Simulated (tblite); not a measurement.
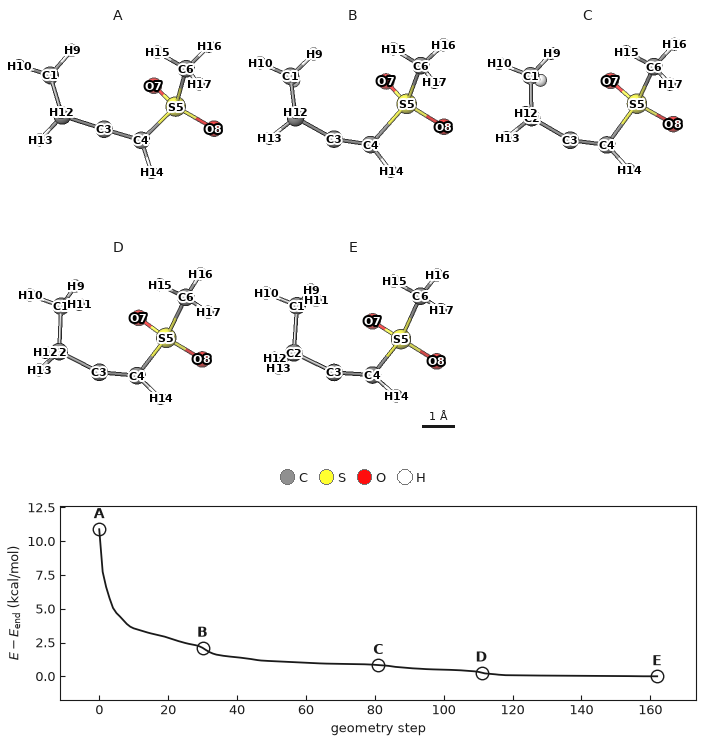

Frames of a relaxation of C5H9O2S (multiplicity 2), marked on the history of the run. A ball-and-stick model, seen face on.

These are results of tblite, GFN2-xTB geometry optimisation, gas phase, not measurements. 

Describe the path.

Answer. The energy falls by 10.9 kcal/mol in 162 geometry steps. H11 moves most after the best rigid fit: 1.08 Å. Largest moves by element: H 1.08 Å, O 0.56 Å, C 0.53 Å, S 0.31 Å. Among the contacts that change: C4–S5 1.751 → 1.929 Å, S5–C6 1.780 → 1.841 Å, C3–C4 1.297 → 1.261 Å, C2–C3 1.469 → 1.448 Å. Among the angles between lasting bonds that change: C2–C3–C4 179.1° → 150.7°, S5–C4–H14 115.9° → 104.1°, C3–C4–H14 121.0° → 132.0°. Groups turn about C4–S5 by about 30°. Cost: 1.2 s on 1 thread of Arm Neoverse V1, on a shared host. From step 0 to 30: C3 moves most (0.37 Å), energy −8.78 kcal/mol. From step 30 to 81: H11 moves most (0.38 Å), energy −1.28 kcal/mol. From step 81 to 111: H atoms move most (0.46 Å), energy −0.56 kcal/mol. From step 111 to 162: H atoms move most (0.33 Å), energy −0.28 kcal/mol.

```csv
step,"E − E(0), kcal/mol"
0,0.00
1,-3.15
2,-4.27
3,-5.11
4,-5.83
5,-6.20
6,-6.46
7,-6.74
8,-7.01
9,-7.21
10,-7.34
18,-7.89
26,-8.49
34,-9.28
42,-9.54
50,-9.76
58,-9.86
66,-9.95
74,-9.98
82,-10.07
90,-10.29
98,-10.38
106,-10.46
114,-10.72
122,-10.82
130,-10.84
138,-10.84
146,-10.85
154,-10.88
162,-10.89
```
